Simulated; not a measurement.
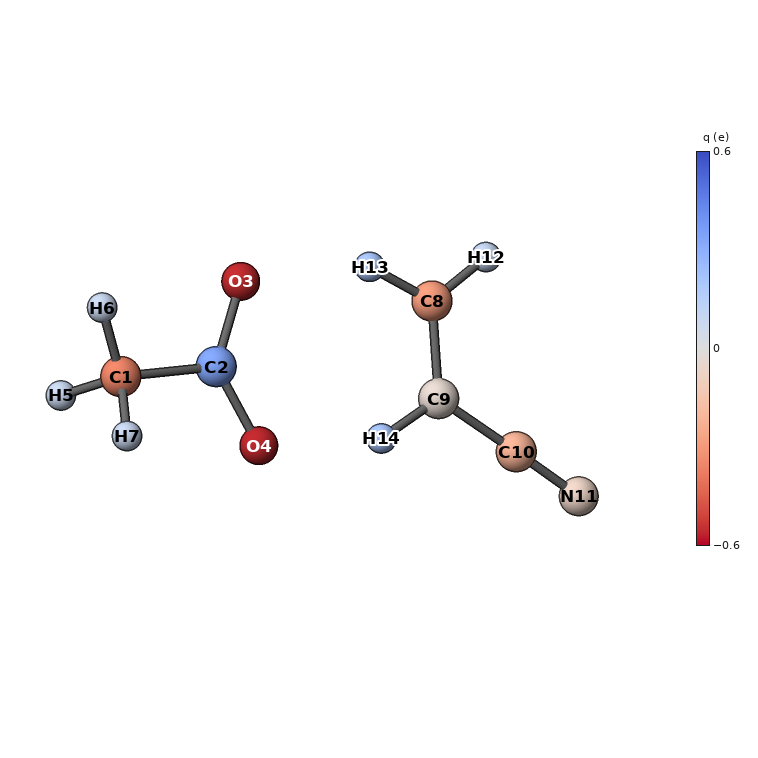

Atoms are coloured by their Mulliken charges. State: charge −1, singlet. The geometry was computed by an optimisation with PBE0-D4/def2-TZVPD. Level of theory: RKS PBE0-D4/def2-TZVP.

List the Mulliken charges.

```
atom  value (e)
  C1      −0.36
  C2       0.33
  O3      −0.55
  O4      −0.55
  H5       0.08
  H6       0.08
  H7       0.09
  C8      −0.29
  C9      −0.04
 C10      −0.21
 N11      −0.07
 H12       0.10
 H13       0.19
 H14       0.20
```

Mulliken values depend strongly on the basis set and can even reverse the polarity of a bond.

The PBE0-D4/def2-TZVP vibrational analysis behind this (14 atoms in its input) took 1.8 min on one NVIDIA H100 GPU, with 2 threads of AMD EPYC 7R13. The host and GPU were shared, and the program was a development build.
